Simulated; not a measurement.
```sh
dft run in.yaml --threads 2 --pin off --events-out ev --progress --plain --max-ram 4352MiB
```

```yaml
crystal:
  periodic: [false, false, false]
  atoms:
    - {symbol: C, position_ang: [-1.215090, 0.278530, -1.031357]}
    - {symbol: C, position_ang: [-0.439121, -0.309145, -0.264724]}
    - {symbol: C, position_ang: [0.493862, -0.957163, 0.650217]}
    - {symbol: H, position_ang: [0.832286, 2.435413, 0.547618]}
    - {symbol: H, position_ang: [0.368003, 1.948497, 0.189589]}
    - {symbol: H, position_ang: [1.154115, -0.226970, 1.145994]}
    - {symbol: H, position_ang: [1.152894, -1.678229, 0.144404]}
    - {symbol: H, position_ang: [-0.014605, -1.511103, 1.453168]}
basis:
  gaussian: {orbitals: "def2-TZVPPD.json"}
total_charge: -1
hamiltonian: {xc: {name: wB97M-V}}
```

Describe the molecule in this file.

Formula C3H5(-). Judged by distances it falls into 2 fragments: C3H3, H2. The point group is Cs. Coordination: 1 C linear; 1 C tetrahedral.

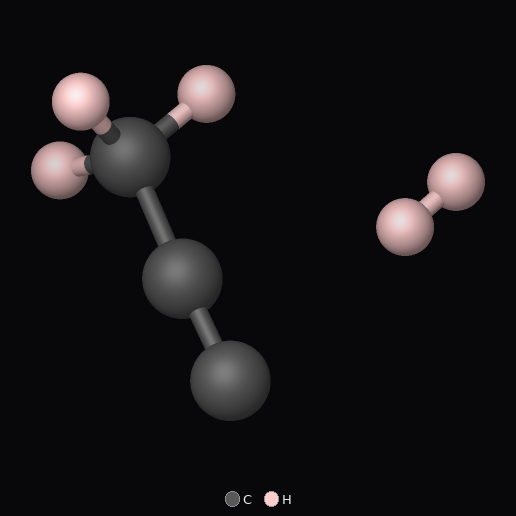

Time and hardware: the wB97M-V/def2-TZVPPD run behind this (8 atoms in its input) took 3.3 s of wall time on 2 threads of Intel Xeon 6975P-C. The host was shared, and the program was a development build.
